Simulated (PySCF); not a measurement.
# C6H10 (2-hexyne): levels of theory compared

Wanted: a comparison of 4 runs (TPSS/6-31G*, r2SCAN/6-31G*, revPBE/6-31G*, CCSD(T)/6-31G*) of C6H10 (2-hexyne). 

Program for the calculation: PySCF 2.14.0.

## 1. The structure to begin with

C6H10 has 16 atoms, charge 0, and is taken as a singlet. As SMILES, `CC#CCCC`. The shape is that of a GFN2-xTB optimisation. This is one conformer, not always the lowest.

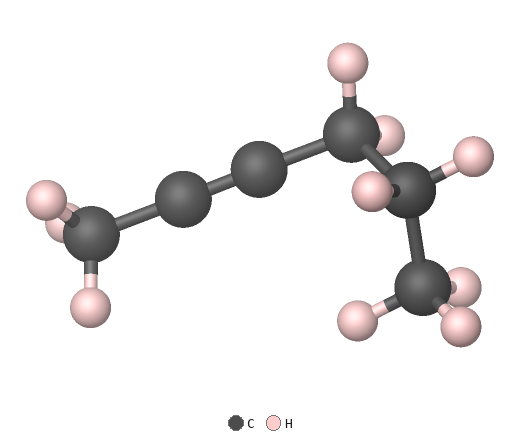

Viewed from a chosen angle; carbon dark grey, hydrogen pink.

## 2. The energy at TPSS/6-31G(d) (spherical functions) (run 1)

The input, input.py:

```python
from pyscf import gto, dft

system = gto.M(
    atom=[
    ('C', (-0.808860, -2.419290, -1.757780)),
    ('C', (-0.328030, -1.583940, -0.677090)),
    ('C', (0.062580, -0.907440, 0.231470)),
    ('C', (0.551730, -0.065710, 1.307720)),
    ('C', (0.949250, 1.326020, 0.803220)),
    ('C', (-0.253830, 2.101690, 0.282390)),
    ('H', (-1.558820, -3.117370, -1.385490)),
    ('H', (-1.257830, -1.802940, -2.536910)),
    ('H', (0.016590, -2.985770, -2.189010)),
    ('H', (1.417910, -0.552090, 1.767300)),
    ('H', (-0.228630, 0.028810, 2.069350)),
    ('H', (1.415880, 1.879040, 1.622170)),
    ('H', (1.687500, 1.219150, 0.005200)),
    ('H', (-0.979970, 2.260550, 1.077470)),
    ('H', (-0.738170, 1.547300, -0.518250)),
    ('H', (0.052690, 3.071960, -0.101770)),
],
    charge=0,
    verbose=3,
    max_memory=1860,
    spin=0,
    basis='6-31g*',
)

myscf = dft.RKS(system, xc='tpss')
myscf.conv_tol = 1e-10
myscf.grids.level = 5
myscf.kernel()
if not myscf.converged:
    myscf = myscf.newton().run(myscf.mo_coeff, myscf.mo_occ)

e_final = myscf.e_tot
print('Final energy', e_final)
```

Started as:

```bash
$ OMP_NUM_THREADS=1 python input.py
```

What it wrote:

```text
converged SCF energy = -234.638209074947
Final energy -234.63820907494707
```

It took 88 s on 1 thread of Intel Xeon at 2.70GHz, shared host; peak memory 0.61 GiB.

## 3. A single-point energy at r2SCAN/6-31G(d) (spherical functions) (run 2)

The input, input.py:

```python
# CC#CCCC
from pyscf import gto, dft

molecule = gto.Mole()
molecule.atom = '''
C     -0.808860    -2.419290    -1.757780
C     -0.328030    -1.583940    -0.677090
C      0.062580    -0.907440     0.231470
C      0.551730    -0.065710     1.307720
C      0.949250     1.326020     0.803220
C     -0.253830     2.101690     0.282390
H     -1.558820    -3.117370    -1.385490
H     -1.257830    -1.802940    -2.536910
H      0.016590    -2.985770    -2.189010
H      1.417910    -0.552090     1.767300
H     -0.228630     0.028810     2.069350
H      1.415880     1.879040     1.622170
H      1.687500     1.219150     0.005200
H     -0.979970     2.260550     1.077470
H     -0.738170     1.547300    -0.518250
H      0.052690     3.071960    -0.101770
'''
molecule.verbose = 4
molecule.basis = '6-31g*'
molecule.spin = 0
molecule.max_memory = 1860
molecule.build()

calc0 = dft.RKS(molecule)
calc0.xc = 'r2scan'
calc0.grids.level = 5
calc0.conv_tol = 1e-10
calc0.kernel()
if not calc0.converged:
    calc0 = calc0.newton().run(calc0.mo_coeff, calc0.mo_occ)

e_tot = calc0.e_tot
print('Final energy', e_tot)
```

Started as:

```bash
$ OMP_NUM_THREADS=1 python input.py
```

What it wrote:

```text
PySCF version 2.14.0

[... 89 lines left out ...]
converged SCF energy = -234.435107952656
Final energy -234.43510795265556
```

Run time: 81 s. Hardware: 1 thread of Intel Xeon at 2.70GHz, shared host; peak memory 0.61 GiB.

## 4. The energy at revPBE/6-31G(d) (spherical functions) (run 3)

The input, calc.py:

```python
# CC#CCCC
from pyscf import gto, dft

mol = gto.M(
    atom='''
C       -0.808860      -2.419290      -1.757780
C       -0.328030      -1.583940      -0.677090
C        0.062580      -0.907440       0.231470
C        0.551730      -0.065710       1.307720
C        0.949250       1.326020       0.803220
C       -0.253830       2.101690       0.282390
H       -1.558820      -3.117370      -1.385490
H       -1.257830      -1.802940      -2.536910
H        0.016590      -2.985770      -2.189010
H        1.417910      -0.552090       1.767300
H       -0.228630       0.028810       2.069350
H        1.415880       1.879040       1.622170
H        1.687500       1.219150       0.005200
H       -0.979970       2.260550       1.077470
H       -0.738170       1.547300      -0.518250
H        0.052690       3.071960      -0.101770
''',
    basis='6-31g*',
    max_memory=1860,
    verbose=3,
)

calc0 = dft.RKS(mol)
calc0.xc = 'revpbe'
calc0.grids.level = 5
calc0.conv_tol = 1e-10
calc0.kernel()
if not calc0.converged:
    calc0 = calc0.newton().run(calc0.mo_coeff, calc0.mo_occ)

energy = calc0.e_tot
print('E = %.10f Eh' % energy)
```

Started as:

```bash
$ OMP_NUM_THREADS=1 python calc.py
```

What it wrote:

```text
converged SCF energy = -234.520304652281
E = -234.5203046523 Eh
```

Run time: 54 s. Hardware: 1 thread of Intel Xeon at 2.70GHz, shared host; peak memory 0.56 GiB.

## 5. The energy at CCSD(T)/6-31G(d) (spherical functions) (run 4)

calc.py, as its differences from that of step 4:

```diff
@@ -1,5 +1,4 @@
-# CC#CCCC
-from pyscf import gto, dft
+from pyscf import gto, cc
 
-mol = gto.M(
+system = gto.M(
     atom='''
@@ -22,16 +21,18 @@
 ''',
+    verbose=4,
+    charge=0,
     basis='6-31g*',
     max_memory=1860,
-    verbose=3,
 )
 
-calc0 = dft.RKS(mol)
-calc0.xc = 'revpbe'
-calc0.grids.level = 5
-calc0.conv_tol = 1e-10
-calc0.kernel()
-if not calc0.converged:
-    calc0 = calc0.newton().run(calc0.mo_coeff, calc0.mo_occ)
+mf = system.RHF()
+mf.conv_tol = 1e-10
+mf.kernel()
+if not mf.converged:
+    mf = mf.newton().run(mf.mo_coeff, mf.mo_occ)
 
-energy = calc0.e_tot
-print('E = %.10f Eh' % energy)
+mycc = cc.CCSD(mf, frozen=6)
+mycc.kernel()
+e_t = mycc.ccsd_t()
+etot = mycc.e_tot + e_t
+print('Final energy', etot)
```

Started as:

```bash
$ OMP_NUM_THREADS=1 python calc.py
```

What it wrote:

```text
PySCF version 2.14.0

[... 74 lines left out ...]
converged SCF energy = -232.975829909733
[... 12 lines left out ...]
Init t2, MP2 energy = -233.737603062926  E_corr(MP2) -0.76177315319329
[... 12 lines left out ...]
CCSD converged
[... 2 lines left out ...]
Final energy -233.82658907077558
```

It took 2 min on 1 thread of Intel Xeon at 2.70GHz, shared host; peak memory 0.86 GiB.

## 6. The series

```csv
run,level,integration grid,frozen core orbitals,energy (Eh),dipole moment (D) of the reference,HOMO energy (eV),LUMO energy (eV),wall time
1,TPSS/6-31G* (spherical functions),5,–,-234.638209,0.13,-5.60,1.20,88 s
2,r2SCAN/6-31G* (spherical functions),5,–,-234.435108,0.16,-5.81,1.26,81 s
3,revPBE/6-31G* (spherical functions),5,–,-234.520305,0.14,-5.49,1.08,54 s
4,CCSD(T)/6-31G* (spherical functions),–,6,-233.826589,0.12,-9.64,5.84,2 min
```

## 7. Summary of results

| quantity | value |
| --- | --- |
| run 4: total energy | -233.82659 Eh |
| run 4: dipole moment (Hartree–Fock density) | 0.12 D |
| run 4: HOMO energy (Hartree–Fock orbitals) | -9.64 eV |
| run 4: LUMO energy (Hartree–Fock orbitals) | 5.84 eV |
| run 4: HOMO–LUMO gap (Hartree–Fock orbitals) | 15.47 eV |
| run 4: correlation energy (6 core orbitals frozen) | -850.8 mEh |
| run 4: (T) correction | -27.49 mEh |
| run 4: T1 diagnostic | 0.010 |

In words: Over runs 1, 2, 3 the dipole moment (its size) runs from 0.13 D (TPSS/6-31G*) to 0.16 D (r2SCAN/6-31G*). Over runs 1, 2, 3 the HOMO–LUMO gap runs from 6.57 eV (revPBE/6-31G*) to 7.06 eV (r2SCAN/6-31G*). Totals of different functionals can't be ranked against each other. All runs together took 5.7 min, the longest 2 min.
